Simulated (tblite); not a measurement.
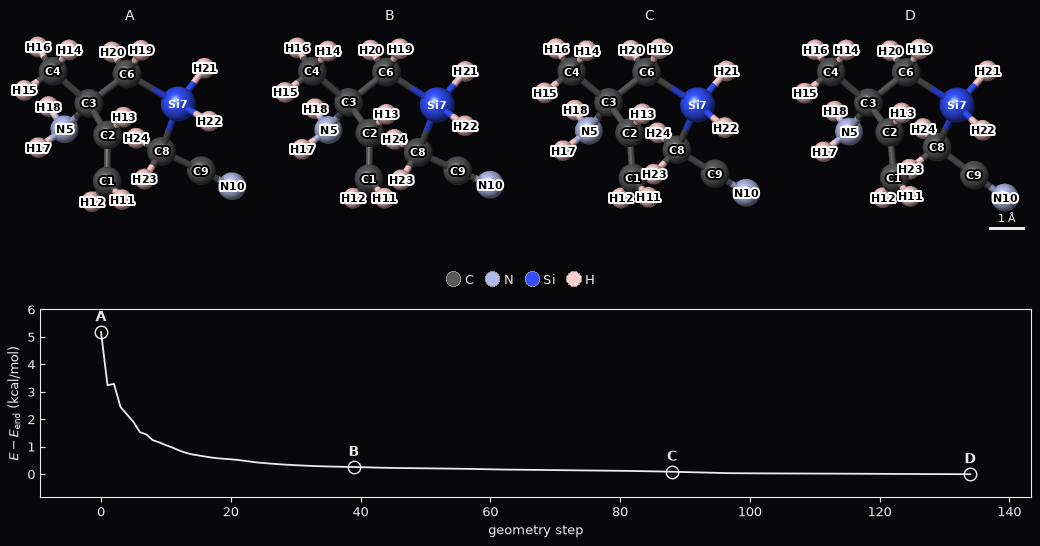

Frames of a relaxation of C₇H₁₄N₂Si, marked on the history of the run. Style: ball-and-stick. Shown from a free direction.

Method: GFN2-xTB geometry optimisation, gas phase (tblite). 

What happens along the run?

Answer. Over 134 geometry steps the energy falls by 5.18 kcal/mol. The largest move after the best rigid fit is that of H23, 0.58 Å. By element the largest moves are H 0.58 Å, N 0.54 Å, C 0.28 Å, Si 0.09 Å. Among the contacts that change: Si7–C8 1.863 → 1.916 Å, C8–C9 1.464 → 1.425 Å, C4–H16 1.119 → 1.090 Å, C2–C3 1.530 → 1.506 Å. Among the angles between lasting bonds that change: C4–C3–N5 106.8° → 111.6°, Si7–C6–H20 106.2° → 110.1°, C3–C6–Si7 119.0° → 115.2°. The run took 1.4 s on 1 thread of Arm Neoverse V1 (shared host). From step 0 to 39: H18 moves most (0.22 Å), energy −4.91 kcal/mol. From step 39 to 88: N10 moves most (0.30 Å), energy −0.17 kcal/mol. From step 88 to 134: H23 moves most (0.26 Å), energy −0.09 kcal/mol.
